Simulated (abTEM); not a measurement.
# Intensity of 100 against tilt in KZnF₃

KZnF₃, cubic, space group Pm3̄m (No. 221); a = 4.100 Å. A beam of 200 keV electrons is tilted in steps through the Bragg condition of 100 (1.0 on the axis, a tilt of 3.06 mrad), in a multislice simulation (abTEM) with the atoms at rest. It is also turned 46 mrad off the zone axis [001], so that at the Bragg condition 73 % or more of the intensity stays in the row of reflections through the direct beam and 100.

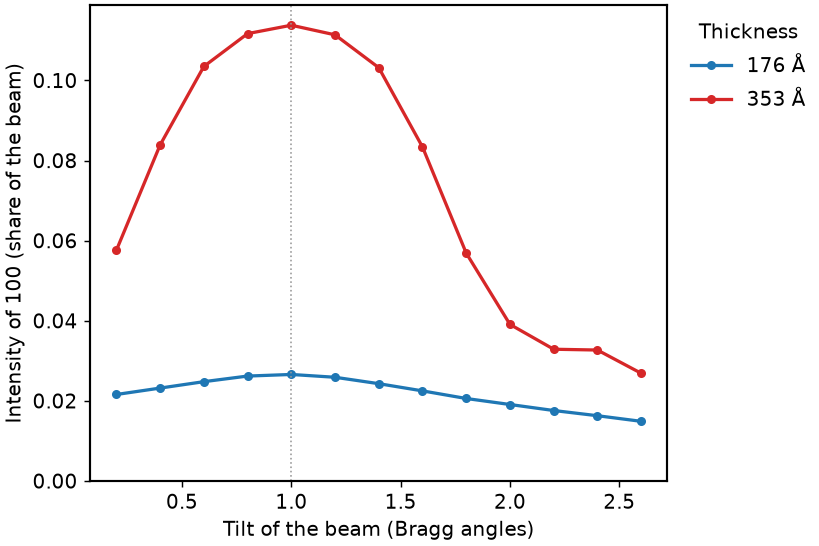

Behind 176 Å the curve is a single broad hump of 2.7 %. Behind 353 Å the highest value shown is 11 %, at the Bragg condition.

Measured cost: 17 s on 1 thread of Arm Neoverse V1, shared host (abTEM, rocking curves, KZnF3).
